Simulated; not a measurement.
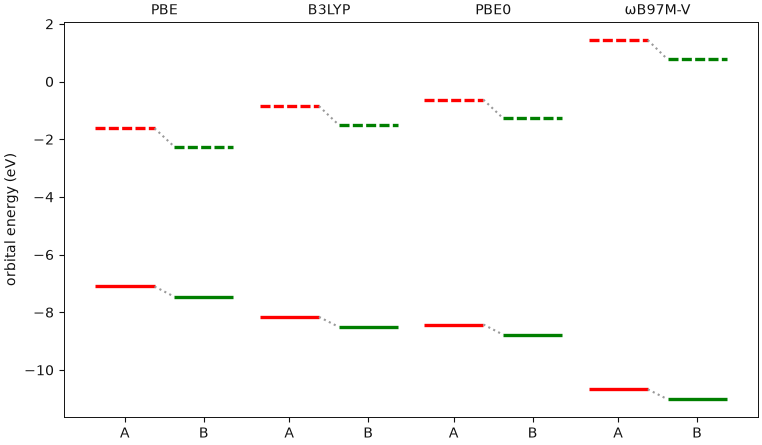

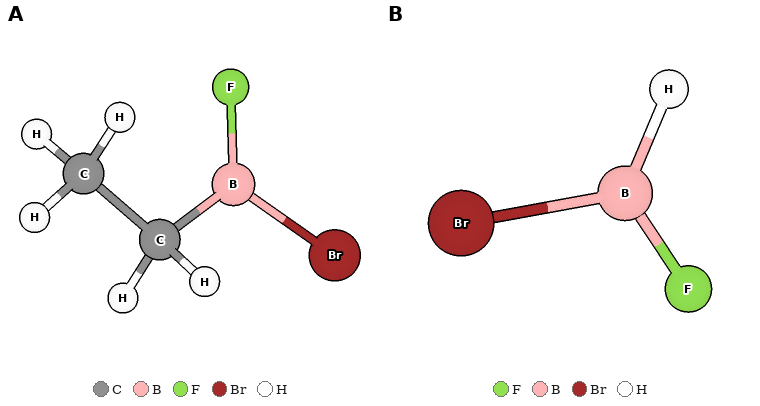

One change: A, C₂H₅BBrF (SMILES CCB(F)Br), becomes B, BHBrF (SMILES FBBr). C₂H₅ on B is replaced by H. HOMO (solid) and LUMO (dashed) computed in def2-TZVPP at PBE0-D4/def2-TZVP geometries, both minima by their frequencies, gas phase. Empty levels above zero depend strongly on the basis.

What does the change do to HOMO and LUMO?

Answer. PBE: the HOMO falls by 0.35 eV, the LUMO falls by 0.64 eV, and the separation goes from 5.49 to 5.20 eV. B3LYP: the HOMO falls by 0.35 eV, the LUMO falls by 0.65 eV, and the separation goes from 7.31 to 7.00 eV. PBE0: the HOMO falls by 0.35 eV, the LUMO falls by 0.65 eV, and the separation goes from 7.80 to 7.50 eV. ωB97M-V: the HOMO falls by 0.34 eV, the LUMO falls by 0.67 eV, and the separation goes from 12.11 to 11.79 eV.

Do the functionals agree on the effect?

Answer. They agree on the direction for both levels; the HOMO shift lies between −0.35 and −0.34 eV and the LUMO shift between −0.67 and −0.64 eV, while the separations themselves differ by up to 6.6 eV between functionals.

Known limits of this run: one conformer of each flexible molecule.
